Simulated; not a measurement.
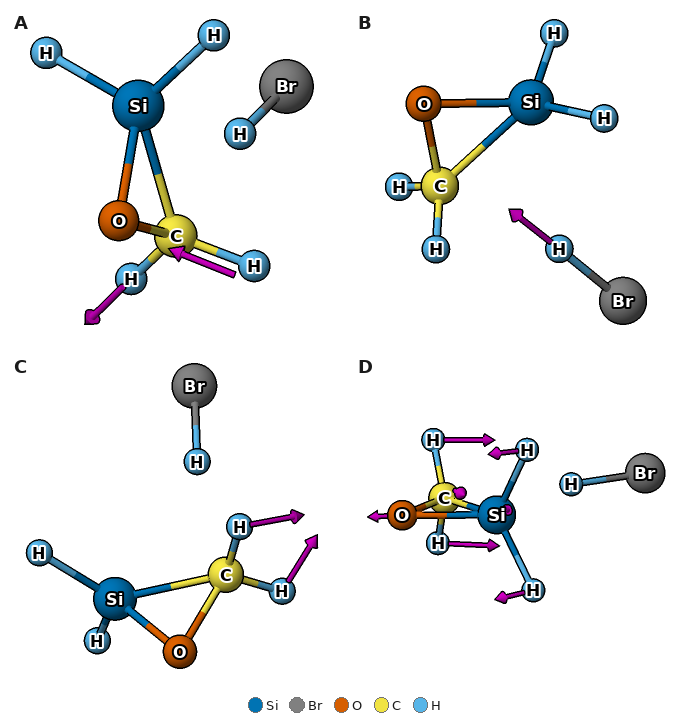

4 normal modes of one molecule or complex, as arrows. Harmonic vibrations computed with RKS PBE0-D4/def2-TZVP at a stationary point of the same level.

Match the panels to the wavenumbers 746 cm⁻¹, 1465 cm⁻¹, 2438 cm⁻¹, 3178 cm⁻¹.

A: 3178 cm⁻¹, out-of-phase stretching of 2 C–H bonds
B: 2438 cm⁻¹, Br–H stretching
C: 1465 cm⁻¹, angle bending
D: 746 cm⁻¹

Run time: the PBE0-D4/def2-TZVP vibrational analysis behind this (9 atoms in its input) took 1.9 min of wall time on 4 threads of Arm Neoverse V1. The host was shared with other jobs. The program was a development build.
